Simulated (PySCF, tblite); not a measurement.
# C3HCl3: circular dichroism and optical rotation, excited states

What do calculations give for the circular dichroism and optical rotation, excited states of C3HCl3 (`ClC=C=C(Cl)Cl`)?

Programs: tblite 0.8.0 and PySCF 2.14.0, with routines of our own; each step states its level. All values are computed. Atoms count from 0.

## 1. The starting structure

7 atoms, charge 0, multiplicity 1; geometry from: force field or distance geometry start.

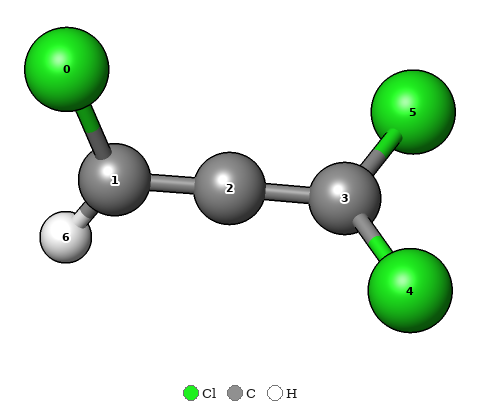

The starting geometry (chlorine green, carbon grey, hydrogen white).

## 2. Optimising the geometry with GFN2-xTB

The job: settings as JSON, then the geometry in Å.

```
{"job": {"kind": "relax", "xc": "GFN2-xTB", "basis": "xTB"}, "charge": 0, "multiplicity": 1}
Cl     2.166100     0.534000     1.216800
C      1.352300    -0.052100    -0.199800
C      0.044600    -0.043800    -0.101400
C     -1.264900    -0.007400    -0.008200
Cl    -2.045900     1.423700    -0.508900
Cl    -1.999700    -1.432800     0.661000
H      1.750800    -0.416800    -1.086400
```

Started as:

```console
> OMP_NUM_THREADS=1 python excited_run.py task.json out
```

The driver reads the jobs from task.json and runs them one after another.

Log:

```text
step      E/eV     max force
  0    -557.84046    2.795
  1    -557.94276    0.915
  2    -557.97523    0.887
  3    -558.10929    0.986
  4    -558.16196    0.770
  5    -558.17681    0.331
  6    -558.18159    0.185
  7    -558.18326    0.117
  8    -558.18457    0.132
  9    -558.18557    0.097
 10    -558.18598    0.041
 11    -558.18608    0.026
 12    -558.18612    0.021
 13    -558.18618    0.024
 14    -558.18624    0.025
 15    -558.18633    0.039
 16    -558.18644    0.048
 17    -558.18660    0.042
 18    -558.18674    0.040
 19    -558.18685    0.032
 20    -558.18691    0.025
 21    -558.18696    0.018
 22    -558.18698    0.010
 23    -558.18698    0.004
```

Relaxation path:

```
step  energy from step 0 (eV)  largest force (eV/Å)
   0                   0.0000                2.7951
   1                  -0.1023                0.9146
   2                  -0.1348                0.8870
   3                  -0.2688                0.9862
   4                  -0.3215                0.7697
   5                  -0.3364                0.3312
   6                  -0.3411                0.1854
   7                  -0.3428                0.1172
   8                  -0.3441                0.1321
   9                  -0.3451                0.0966
  10                  -0.3455                0.0415
  11                  -0.3456                0.0256
  12                  -0.3457                0.0206
  13                  -0.3457                0.0244
  14                  -0.3458                0.0253
  15                  -0.3459                0.0391
  16                  -0.3460                0.0479
  17                  -0.3461                0.0418
  18                  -0.3463                0.0402
  19                  -0.3464                0.0323
  20                  -0.3465                0.0250
  21                  -0.3465                0.0184
  22                  -0.3465                0.0095
  23                  -0.3465                0.0041
```

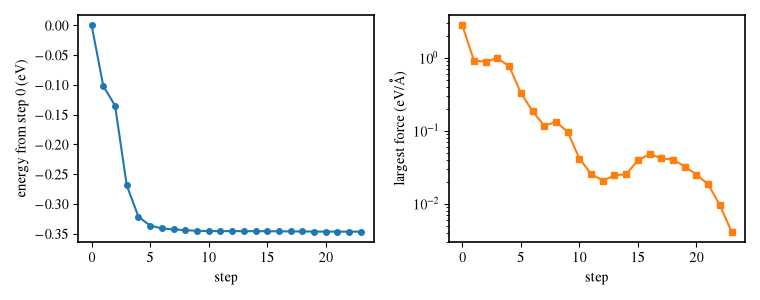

Energy and force, step by step.

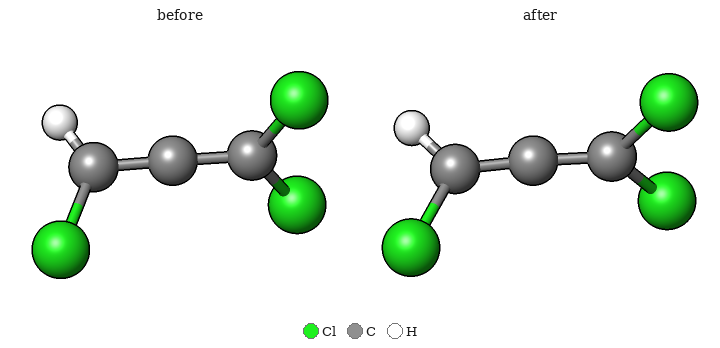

The geometry before (left) and after (right).

Close pairs (by a distance rule), those that changed most:

```
  bond  before (Å)  after (Å)  change (Å)
 C1–H6       1.038      1.079      +0.041
C3–Cl4       1.705      1.727      +0.022
 C2–C3       1.313      1.299      -0.015
 C1–C2       1.311      1.297      -0.014
C3–Cl5       1.738      1.727      -0.011
Cl0–C1       1.736      1.728      -0.007
```

The final coordinates are the input of the step that follows.

## 3. Vibrational analysis with GFN2-xTB

The job: settings as JSON, then the geometry in Å.

```
{"job": {"kind": "ir", "xc": "GFN2-xTB", "basis": "xTB"}, "charge": 0, "multiplicity": 1}
Cl     2.323742     0.506018     1.139285
C      1.339397    -0.045498    -0.169710
C      0.043305    -0.045650    -0.118273
C     -1.248659    -0.013662     0.010271
Cl    -2.201968     1.339218    -0.483192
Cl    -2.158285    -1.349851     0.617853
H      1.905802    -0.385672    -1.023312
```

Log:

```text
mode    cm-1     km/mol
  1      75.0      0.40
  2      90.7      0.20
  3     208.2      0.07
  4     238.4      0.84
  5     358.9      1.99
  6     426.6      1.73
  7     454.4     24.52
  8     538.6      5.92
  9     720.6     44.30
 10     721.7      0.16
 11     777.6     51.87
 12    1131.8     60.98
 13    1317.0      3.61
 14    2013.2    158.10
 15    3050.8      3.64
```

Which atoms move in the most intense modes:

```
cm⁻¹  km/mol                                 atoms
 454    24.5           C2 73 %, Cl5 11 %, Cl4 11 %
 539     5.9  C1 24 %, C2 24 %, Cl4 19 %, Cl5 19 %
 721    44.3                     C1 65 %, Cl0 21 %
 778    51.9             H6 49 %, C3 35 %, C1 10 %
1132    61.0                               H6 87 %
1317     3.6                      C3 46 %, C1 46 %
2013   158.1             C2 69 %, C3 16 %, C1 15 %
3051     3.6                               H6 92 %
```

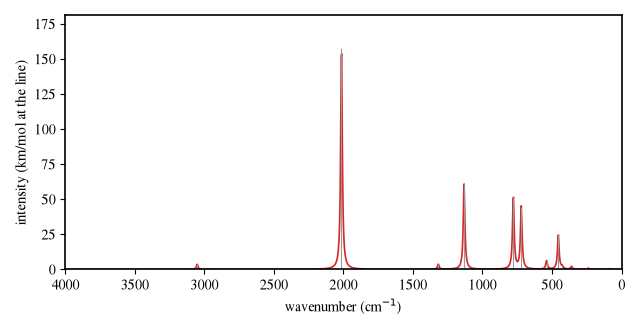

The infrared spectrum from these modes, unscaled. Lines are broadened to a width of 14 cm⁻¹ (Lorentzian).

## 4. Circular dichroism and optical rotation: TDDFT LC-wPBE/aug-cc-pVDZ

The job, as its differences from that of step 3:

```diff
@@ -1,2 +1,2 @@
-{"job": {"kind": "ir", "xc": "GFN2-xTB", "basis": "xTB"}, "charge": 0, "multiplicity": 1}
+{"job": {"kind": "ecd", "xc": "LC-wPBE", "basis": "aug-cc-pVDZ", "nstates": 16}, "charge": 0, "multiplicity": 1}
 Cl     2.323742     0.506018     1.139285
```

Level: TDDFT LC-wPBE/aug-cc-pVDZ circular dichroism and optical rotation, one conformer, gas phase.

Log:

```text
coarse grid: 8752 points
cycle   1  E = -1494.8303872774  dE =  1.227e+00  |g| = 5.977e-01  |ddm| = 6.331e+00
cycle   2  E = -1494.8470264279  dE = -1.664e-02  |g| = 6.281e-01  |ddm| = 2.879e+00
cycle   3  E = -1494.9382433112  dE = -9.122e-02  |g| = 5.491e-02  |ddm| = 1.205e+00
cycle   4  E = -1494.9390970508  dE = -8.537e-04  |g| = 4.425e-02  |ddm| = 2.236e-01
cycle   5  E = -1494.9396875393  dE = -5.905e-04  |g| = 6.268e-03  |ddm| = 1.026e-01
cycle   6  E = -1494.9397195182  dE = -3.198e-05  |g| = 2.186e-03  |ddm| = 3.297e-02
cycle   7  E = -1494.9397232271  dE = -3.709e-06  |g| = 1.440e-03  |ddm| = 8.764e-03
final grid: 74240 points
cycle   8  E = -1494.9959912157  dE = -2.187e-05  |g| = 3.045e-03  |ddm| = 1.562e-01
cycle   9  E = -1494.9959921021  dE = -8.864e-07  |g| = 2.561e-03  |ddm| = 1.653e-02
cycle  10  E = -1494.9959939870  dE = -1.885e-06  |g| = 2.350e-04  |ddm| = 5.677e-03
cycle  11  E = -1494.9959940375  dE = -5.045e-08  |g| = 1.569e-04  |ddm| = 1.068e-03
cycle  12  E = -1494.9959940448  dE = -7.301e-09  |g| = 5.125e-05  |ddm| = 5.310e-04
cycle  13  E = -1494.9959940459  dE = -1.155e-09  |g| = 1.238e-05  |ddm| = 2.172e-04
cycle  14  E = -1494.9959940461  dE = -1.482e-10  |g| = 7.037e-06  |ddm| = 8.831e-05
converged SCF energy = -1494.9959940461

Singlet excitations and rotatory strengths (1e-40 esu^2 cm^2)
state   eV       nm     f(len)   f(vel)    R(len)    R(vel)   main configurations
  1   4.9977   248.1  0.00000  0.00000     0.038     0.039   H->L 0.91
  2   5.4561   227.2  0.00027  0.00026     0.015     0.015   H-1->L+1 0.78, H-1->L+2 0.10
  3   6.2639   197.9  0.01304  0.01265     0.006     0.006   H->L+1 0.49, H-1->L 0.39, H->L+2 0.08
  4   6.6101   187.6  0.00021  0.00025    -0.005    -0.005   H->L+3 0.38, H->L+6 0.27, H->L+4 0.12
  5   6.8445   181.1  1.20516  1.19176    -0.000     0.002   H-1->L 0.55, H->L+1 0.30
  6   7.4469   166.5  0.00016  0.00024    -0.126    -0.118   H-3->L 0.63
  7   7.4989   165.3  0.00056  0.00080    -0.082    -0.091   H-3->L+1 0.71, H-3->L+2 0.11
  8   7.5230   164.8  0.00182  0.00185     0.113     0.120   H-3->L 0.28, H-1->L+2 0.14
  9   7.6007   163.1  0.02092  0.02034     0.189     0.180   H->L+2 0.42, H-2->L 0.20, H->L+6 0.09
 10   7.6338   162.4  0.00619  0.00679    -0.720    -0.757   H-2->L 0.58, H->L+2 0.12
 11   7.6512   162.0  0.00028  0.00034     0.552     0.582   H-1->L+2 0.28, H-2->L+3 0.11, H-5->L 0.08
 12   7.6950   161.1  0.00018  0.00021     0.001     0.012   H-2->L+1 0.66, H-1->L+2 0.13
 13   8.0905   153.2  0.00042  0.00045    -0.015    -0.013   H-4->L+3 0.33, H-4->L+6 0.22, H-4->L+4 0.08
 14   8.2197   150.8  0.00451  0.00522    -0.004    -0.006   H-1->L+4 0.28, H-6->L+1 0.20
 15   8.2853   149.6  0.02232  0.02384     0.339     0.345   H-4->L+1 0.67, H-4->L+2 0.09
 16   8.3289   148.9  0.00123  0.00111    -0.266    -0.271   H-4->L 0.61, H-5->L+1 0.23

Specific rotation (deg / (dm g/mL))
    nm     length   length(OI)   velocity    alpha(len)  alpha(vel)
  633.0       0.31       0.31       0.32       85.164     84.819
  589.3       0.37       0.37       0.38       85.648     85.300
  546.0       0.46       0.46       0.47       86.261     85.909
  436.0       0.89       0.90       0.91       88.891     88.522
  405.0       1.15       1.16       1.18       90.140     89.763
  365.0       1.73       1.74       1.76       92.402     92.010
  355.0       1.95       1.96       1.99       93.133     92.736
```

It took 51 s on 1 thread of Arm Neoverse V1, shared host; peak memory 0.65 GiB.

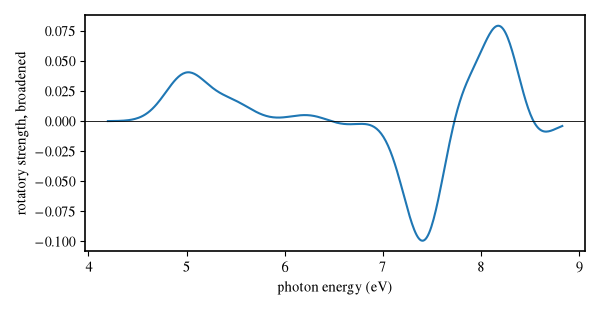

Circular dichroism: velocity-form rotatory strengths under Gaussians of 0.3 eV half-width at 1/e.

## 5. Excited states: TDA PBE0/def2-TZVP

The job, as its differences from that of step 4:

```diff
@@ -1,2 +1,2 @@
-{"job": {"kind": "ecd", "xc": "LC-wPBE", "basis": "aug-cc-pVDZ", "nstates": 16}, "charge": 0, "multiplicity": 1}
+{"job": {"kind": "states", "xc": "PBE0", "basis": "def2-TZVP", "tda": true, "soc": true, "nstates": 8, "ntriplets": 6, "nquad": 4}, "charge": 0, "multiplicity": 1}
 Cl     2.323742     0.506018     1.139285
```

With the program's defaults for keys left out, this is: TDA PBE0/def2-TZVP excited states, vertical, gas phase, spin-orbit mean-field couplings.

Log:

```text
coarse grid: 8752 points
cycle   1  E = -1494.9009928573  dE =  9.591e-01  |g| = 3.975e-01  |ddm| = 2.842e+00
cycle   2  E = -1494.8459437249  dE =  5.505e-02  |g| = 6.441e-01  |ddm| = 9.308e-01
cycle   3  E = -1494.9380754634  dE = -9.213e-02  |g| = 6.754e-02  |ddm| = 6.418e-01
cycle   4  E = -1494.9383507069  dE = -2.752e-04  |g| = 6.163e-02  |ddm| = 1.591e-01
cycle   5  E = -1494.9393054207  dE = -9.547e-04  |g| = 9.480e-03  |ddm| = 5.694e-02
cycle   6  E = -1494.9393237401  dE = -1.832e-05  |g| = 3.130e-03  |ddm| = 1.547e-02
cycle   7  E = -1494.9393253112  dE = -1.571e-06  |g| = 1.797e-03  |ddm| = 5.039e-03
final grid: 74240 points
cycle   8  E = -1494.9367458025  dE = -2.937e-05  |g| = 5.305e-03  |ddm| = 5.973e-02
cycle   9  E = -1494.9367430142  dE =  2.788e-06  |g| = 5.740e-03  |ddm| = 9.331e-03
cycle  10  E = -1494.9367495280  dE = -6.514e-06  |g| = 1.737e-03  |ddm| = 6.964e-03
cycle  11  E = -1494.9367502165  dE = -6.886e-07  |g| = 1.620e-04  |ddm| = 2.095e-03
cycle  12  E = -1494.9367502217  dE = -5.148e-09  |g| = 9.100e-05  |ddm| = 2.464e-04
cycle  13  E = -1494.9367502238  dE = -2.154e-09  |g| = 1.355e-05  |ddm| = 8.730e-05
cycle  14  E = -1494.9367502239  dE = -4.070e-11  |g| = 2.215e-06  |ddm| = 2.408e-05
converged SCF energy = -1494.9367502239

Singlet excitations
state   eV       nm        f     d(h-e)  d(exc)  Lambda  PR(NTO)  |dmu|/D   mu/D   main configurations
  1   4.6685   265.6   0.00001   0.840   2.910   0.546   1.060    1.914    1.641   H->L 0.96
  2   5.1191   242.2   0.00011   0.770   2.922   0.541   1.061    1.711    2.347   H-1->L+1 0.96
  3   5.8606   211.6   0.00218   0.310   3.269   0.773   2.066    0.771    0.823   H->L+1 0.47, H-1->L 0.45
  4   6.1100   202.9   0.00013   0.993   2.835   0.567   1.042    2.580    3.322   H->L+2 0.97
  5   6.5083   190.5   0.00004   2.190   3.272   0.319   1.008                     H-3->L 0.99
  6   6.6660   186.0   0.03358   1.701   3.431   0.473   1.242                     H-2->L 0.88
  7   6.6808   185.6   0.00006   1.704   3.315   0.353   1.030                     H-2->L+1 0.98
  8   6.7136   184.7   0.00068   2.184   3.678   0.372   1.068                     H-1->L+2 0.93

Triplet excitations (Tamm-Dancoff)
state   eV     d(h-e)  d(exc)  Lambda  PR(NTO)   main configurations
  1   3.8142   0.141   2.579   0.785   1.821   H->L+1 0.62, H-1->L 0.30
  2   3.9809   0.133   2.625   0.782   1.815   H-1->L 0.62, H->L+1 0.32
  3   4.2719   0.826   2.861   0.546   1.041   H->L 0.97
  4   4.6781   0.750   2.865   0.539   1.035   H-1->L+1 0.97
  5   5.4973   0.877   2.734   0.556   1.122   H->L+2 0.94
  6   6.2122   1.650   3.013   0.415   1.023   H-3->L+1 0.91
S1 - T1 = 0.8543 eV

Spin-orbit couplings |<S|Hso|T>| (cm-1)
             T1       T2       T3       T4       T5       T6
S0        8.524    5.958   59.967  110.097  109.612  226.556
S1       65.434   13.007    0.684    0.068   42.878   29.047
S2       45.234   23.339    0.944    0.966    6.198  152.017
S3        2.407    1.360   42.410   72.236   41.043   46.671
S4       25.579    2.974   39.623    5.486    5.740    3.021
S5       73.378  103.481   50.985    2.696    3.623   51.223
S6       11.487    3.150  146.162   40.788   43.857   15.696
S7      101.618   73.692    4.609    1.533    2.542   41.653
S8       18.950   31.492   23.383   33.986   28.255    9.917
T1 sublevels (cm-1): 0.000 0.930 1.232   radiative rates (1/s): 1.27 0.00319 2.56
```

It took 28 s on 1 thread of Arm Neoverse V1, shared host; peak memory 0.7 GiB.

From this job:

```
  quantity    value
S1 less T1  0.85 eV
```

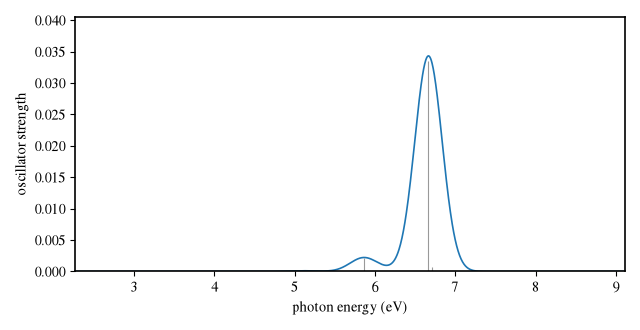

Absorption lines of the singlets. Lines are broadened to a width of 0.40 eV (Gaussian).

## 6. Summary of results

```
                                                                                       quantity                                                        value
                                                      strongest single infrared mode (GFN2-xTB)                                        2013 cm⁻¹, 158 km/mol
                                                                   zero-point energy (GFN2-xTB)                                                17.3 kcal/mol
state of largest rotatory strength (velocity form) among 16 (step 4, TDDFT LC-wPBE/aug-cc-pVDZ)  7.63 eV, R = -0.8 (velocity), -0.7 (length) ·10⁻⁴⁰ esu² cm²
                              specific rotation at 633.0 nm (step 4, TDDFT LC-wPBE/aug-cc-pVDZ)                                 0.3 (velocity), 0.3 (length)
                                                        S1 less T1 (step 5, TDA PBE0/def2-TZVP)                                                      0.85 eV
```

In words: All 15 modes are real, so the xTB geometry is a minimum. The strongest single mode, at 2013 cm⁻¹, moves mainly C2. GFN2-xTB is a fitted tight-binding method: band positions and strengths are rough. Its intensities can rank the bands wrongly. The geometry is achiral, so these rotations and rotatory strengths are numerical residue. In step 5, the number of triplets below S1 is 3, and the largest singlet-triplet spin-orbit coupling is S0–T6, 226.56 cm⁻¹.
